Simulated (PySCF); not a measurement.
Geometry relaxation of C2H8B2

- system: C2H8B2, SMILES BBCC
- method: PBE0-D3(BJ)/def2-SVP geometry optimisation, gas phase (PySCF 2.14.0)

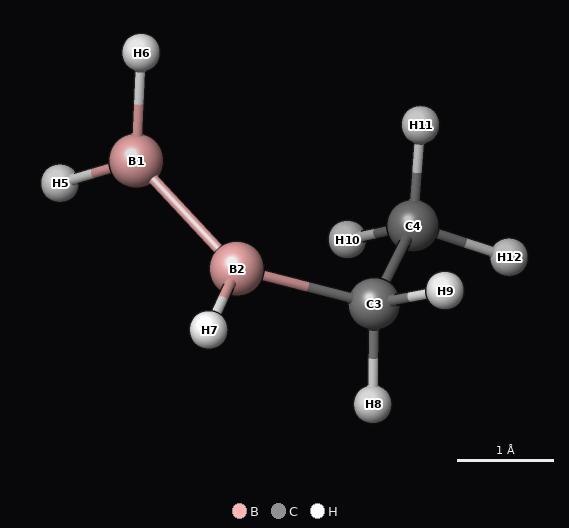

Fig. 1: The starting structure (ball-and-stick view, seen at a tilt; atoms are numbered from 1 in the order of the input). Bond lengths as drawn: B–B 1.64 Å, B–C 1.60 Å, B–H 1.15 to 1.19 Å, C–C 1.51 Å and C–H 1.07 to 1.11 Å.

The input
```
{"job": {"xc": "PBE0", "basis": "def2-SVP", "d3": "d3bj", "grid": 1, "shake": 0.01, "kind": "geom"}, "charge": 0, "multiplicity": 1}
B      1.821460    -0.198880     0.705380
B      0.930690    -0.368620    -0.660270
C     -0.639980    -0.094440    -0.814110
C     -1.327360     0.396980     0.437030
H      1.959240    -1.045130     1.468080
H      2.338510     0.836380     0.973910
H      1.455050    -0.737850    -1.655230
H     -1.083600    -1.004310    -1.167340
H     -0.773420     0.639370    -1.591580
H     -1.277660    -0.335010     1.254950
H     -0.949950     1.332210     0.800180
H     -2.413280     0.551020     0.239980
```

The first line tells a small driver script what to run in PySCF; the rest is the geometry in Å.

Command:
```bash
OMP_NUM_THREADS=1 python <driver script> task.json out
```

The program's output
```
step   0  E = -130.39563139  max force = 0.030911
step   1  E = -130.40224991  max force = 0.004799
step   2  E = -130.40244439  max force = 0.000770
step   3  E = -130.40246197  max force = 0.000719
step   4  E = -130.40246929  max force = 0.000469
step   5  E = -130.40247269  max force = 0.000184
optimisation converged
```

Trajectory as extended XYZ (Å, eV, eV/Å), 6 frames, from step=0 to step=5
```
12
Properties=species:S:1:pos:R:3:forces:R:3 step=0 energy=-3548.24586
B     1.8215   -0.1989    0.7054   -0.4828   0.8415  -1.0255
B     0.9307   -0.3686   -0.6603   -1.0662   0.2090   0.0821
C    -0.6400   -0.0944   -0.8141    1.5895   0.4571   1.4639
C    -1.3274    0.3970    0.4370   -1.5448  -0.8222  -0.1987
H     1.9592   -1.0451    1.4681    0.2636  -1.3188   1.1446
H     2.3385    0.8364    0.9739    0.3286   0.5333   0.1201
H     1.4550   -0.7379   -1.6552    0.5135  -0.2726  -0.6926
H    -1.0836   -1.0043   -1.1673   -0.4924  -0.9693  -0.5275
H    -0.7734    0.6394   -1.5916   -0.0312   0.4895  -0.9483
H    -1.2777   -0.3350    1.2550    0.1135  -0.0477   0.1023
H    -0.9499    1.3322    0.8002    0.5184   0.8774   0.3007
H    -2.4133    0.5510    0.2400    0.2901   0.0228   0.1788
12
Properties=species:S:1:pos:R:3:forces:R:3 step=1 energy=-3548.42596
B     1.7641   -0.0863    0.7473   -0.0072  -0.1754   0.1485
B     0.8537   -0.2833   -0.6198    0.0745  -0.0332  -0.0514
C    -0.6885   -0.0335   -0.7442   -0.2145  -0.1243  -0.2351
C    -1.4565    0.4199    0.4881    0.1226   0.2468   0.1336
H     1.9251   -0.9915    1.5538    0.0009   0.1457  -0.1471
H     2.3148    0.9591    1.0151    0.0343   0.0308   0.0099
H     1.4280   -0.6604   -1.6324   -0.0363   0.0207   0.0672
H    -1.1285   -0.9737   -1.1557    0.1353   0.2158   0.0412
H    -0.8222    0.6899   -1.5796    0.0338  -0.1260   0.0713
H    -1.3665   -0.3084    1.3078    0.0030  -0.0358   0.0412
H    -1.0710    1.3863    0.8678   -0.0594  -0.1660  -0.0511
H    -2.5286    0.5577    0.2909   -0.0871   0.0008  -0.0283
12
Properties=species:S:1:pos:R:3:forces:R:3 step=2 energy=-3548.43125
B     1.7835   -0.0911    0.7515   -0.0184  -0.0385   0.0235
B     0.8499   -0.2801   -0.6025   -0.0323   0.0158  -0.0031
C    -0.6945   -0.0326   -0.7415   -0.0314  -0.0185   0.0138
C    -1.4755    0.4248    0.4853    0.0065   0.0396   0.0083
H     1.9683   -0.9991    1.5385    0.0067   0.0286  -0.0356
H     2.3479    0.9509    1.0122    0.0051   0.0021  -0.0045
H     1.4191   -0.6554   -1.6148    0.0269  -0.0068   0.0074
H    -1.1202   -0.9688   -1.1584    0.0222   0.0286   0.0089
H    -0.8167    0.6819   -1.5809    0.0109  -0.0125   0.0067
H    -1.3933   -0.3028    1.3085   -0.0016  -0.0055  -0.0096
H    -1.0963    1.3875    0.8661    0.0011  -0.0244  -0.0123
H    -2.5483    0.5603    0.2749    0.0045  -0.0087  -0.0033
12
Properties=species:S:1:pos:R:3:forces:R:3 step=3 energy=-3548.43173
B     1.7851   -0.0924    0.7534    0.0112  -0.0018  -0.0103
B     0.8474   -0.2789   -0.5970   -0.0370   0.0127   0.0041
C    -0.6963   -0.0325   -0.7396    0.0084   0.0028   0.0190
C    -1.4806    0.4266    0.4839   -0.0050  -0.0040  -0.0055
H     1.9825   -1.0024    1.5315    0.0022  -0.0059   0.0032
H     2.3525    0.9490    1.0110   -0.0041   0.0015  -0.0013
H     1.4209   -0.6540   -1.6073    0.0226  -0.0040   0.0033
H    -1.1184   -0.9680   -1.1575   -0.0064  -0.0129  -0.0039
H    -0.8141    0.6801   -1.5803    0.0007   0.0075  -0.0088
H    -1.4013   -0.3017    1.3067   -0.0030  -0.0005  -0.0036
H    -1.1010    1.3879    0.8646    0.0056   0.0064   0.0030
H    -2.5526    0.5617    0.2694    0.0050  -0.0017   0.0008
12
Properties=species:S:1:pos:R:3:forces:R:3 step=4 energy=-3548.43193
B     1.7898   -0.0941    0.7543    0.0014   0.0142  -0.0085
B     0.8451   -0.2776   -0.5910   -0.0241   0.0034  -0.0003
C    -0.6980   -0.0325   -0.7383    0.0192   0.0069   0.0107
C    -1.4860    0.4279    0.4819   -0.0041  -0.0139  -0.0058
H     1.9962   -1.0058    1.5272    0.0029  -0.0148   0.0095
H     2.3575    0.9477    1.0100   -0.0012  -0.0002  -0.0027
H     1.4230   -0.6522   -1.5995    0.0156  -0.0016   0.0003
H    -1.1182   -0.9683   -1.1573   -0.0093  -0.0143  -0.0036
H    -0.8121    0.6794   -1.5803   -0.0027   0.0068  -0.0061
H    -1.4105   -0.3009    1.3046   -0.0015   0.0013   0.0003
H    -1.1060    1.3885    0.8637    0.0031   0.0092   0.0058
H    -2.5570    0.5636    0.2635    0.0006   0.0032   0.0004
12
Properties=species:S:1:pos:R:3:forces:R:3 step=5 energy=-3548.43202
B     1.7914   -0.0945    0.7558    0.0035   0.0073  -0.0041
B     0.8436   -0.2772   -0.5872   -0.0061   0.0000   0.0004
C    -0.6987   -0.0328   -0.7380    0.0095   0.0015  -0.0046
C    -1.4893    0.4284    0.4803   -0.0008  -0.0087  -0.0023
H     2.0042   -1.0084    1.5250   -0.0002  -0.0061   0.0061
H     2.3597    0.9475    1.0094   -0.0006  -0.0008  -0.0002
H     1.4275   -0.6511   -1.5932    0.0023   0.0009   0.0016
H    -1.1186   -0.9688   -1.1578   -0.0040  -0.0027  -0.0001
H    -0.8104    0.6792   -1.5807   -0.0036   0.0009   0.0002
H    -1.4175   -0.3010    1.3027   -0.0002   0.0007   0.0009
H    -1.1084    1.3882    0.8638    0.0002   0.0030   0.0027
H    -2.5594    0.5660    0.2590    0.0000   0.0039  -0.0005
```

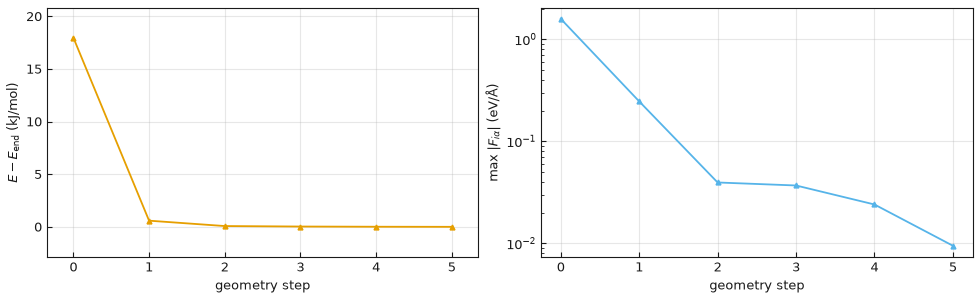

Fig. 2: Progress of the relaxation, step by step (steps are counted from 0).

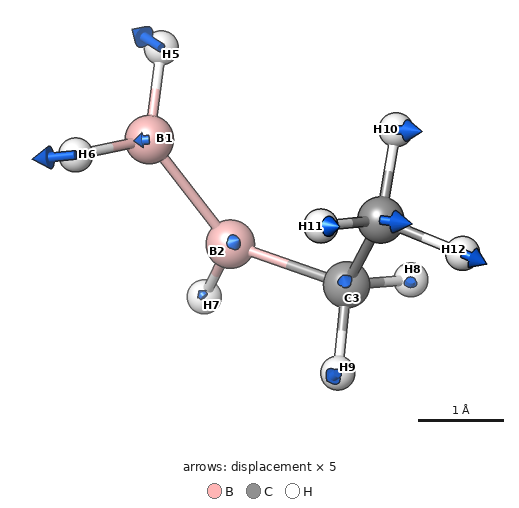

Fig. 3: The starting structure with the displacements as blue arrows, magnified 5 times (ball-and-stick view, seen at a tilt). The two geometries are laid on each other by the best rigid fit. Over 5 geometry steps the energy falls by 18.0 kJ/mol. Largest force component: 1.6 eV/Å at the start, 0.0095 eV/Å at the end. The largest moves after the best rigid fit, 0.11 Å, are those of H5 and H6. By element the largest moves are H 0.11 Å, C 0.08 Å, B 0.04 Å. Among the contacts that change: B1–H5 1.148 → 1.213 Å, B2–H7 1.184 → 1.222 Å, C3–H8 1.072 → 1.108 Å, B2–C3 1.602 → 1.569 Å. Among the angles that change: H8–C3–H9 106.8° → 102.5°, B1–B2–H7 119.5° → 115.4°, B2–C3–C4 115.0° → 118.7°. (Atoms are counted from 1 in the order of the input.)

Key numbers

| quantity | value |
| --- | --- |
| outcome | converged |
| total energy | −130.402473 hartree |
| dipole moment | 0.78 D |
| point group | Cs |
| hardware | 1 CPU thread, shared host |
| wall time | 14 s |
| peak memory | 0.39 GiB |

Hardware used: one thread of Arm Neoverse V2. The machine was shared with other jobs.
